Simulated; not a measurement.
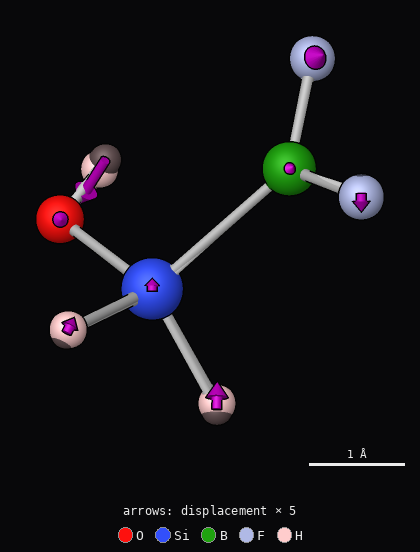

A relaxation of BSiH3OF2. The starting structure is drawn faded, the final one solid; purple arrows show the displacements, magnified 5 times. The two geometries are superimposed by the best rigid fit.

Style: ball-and-stick. Shown from a free direction.

The start comes from PBE-D4/def2-SVP.

Level of theory: RKS PBE0-D4/def2-TZVP.

The input:
```yaml
crystal:
  periodic: [false, false, false]
  atoms:
    - {symbol: O, position_ang: [-0.653361, 0.577964, 1.610009]}
    - {symbol: Si, position_ang: [-0.105890, -0.590975, 0.522864]}
    - {symbol: B, position_ang: [0.561718, 0.304184, -1.185754]}
    - {symbol: F, position_ang: [1.250217, -0.340462, -2.125499]}
    - {symbol: F, position_ang: [0.305284, 1.594028, -1.422364]}
    - {symbol: H, position_ang: [-1.091574, 1.334859, 1.183400]}
    - {symbol: H, position_ang: [0.999479, -1.340844, 1.207595]}
    - {symbol: H, position_ang: [-1.173672, -1.595953, 0.153949]}
basis:
  gaussian: {orbitals: def2-TZVP}
hamiltonian: {xc: pbe0, dispersion: d4}
relax: {f_tol: 0.005, max_steps: 150}
```

Launched with:
```bash
dft run in.yaml --threads 2 --pin off --events-out ev --progress --plain --max-ram 4352MiB
```

Q: Which element moves most?

A: Hydrogen: up to 0.14 Å, against 0.07 Å for fluorine.

Q: Describe the change and its energy.

A: Over 9 accepted moves (12 points after the start) the energy falls by 4.29 kJ/mol. Largest force component: 1 eV/Å at the start, 0.0043 eV/Å at the end. The line search rejected the trial steps at points 3, 8, 11 of the run, counted from 0. The forces were under the threshold at step 9 (counted from 0), but the run went on from there. The atom that moves furthest after the best rigid fit is H6 (0.14 Å). Largest moves by element: H 0.14 Å, F 0.07 Å, O 0.03 Å, Si 0.03 Å, B 0.02 Å. Near-neighbour distances that change, for instance: O1–Si2 1.688 → 1.649 Å, Si2–H8 1.512 → 1.492 Å, Si2–H7 1.501 → 1.483 Å, O1–H6 0.973 → 0.958 Å. Among the angles between lasting bonds that change: Si2–O1–H6 113.7° → 118.0°. Cost: 49 s on 2 threads of Arm Neoverse V1, on a shared host.
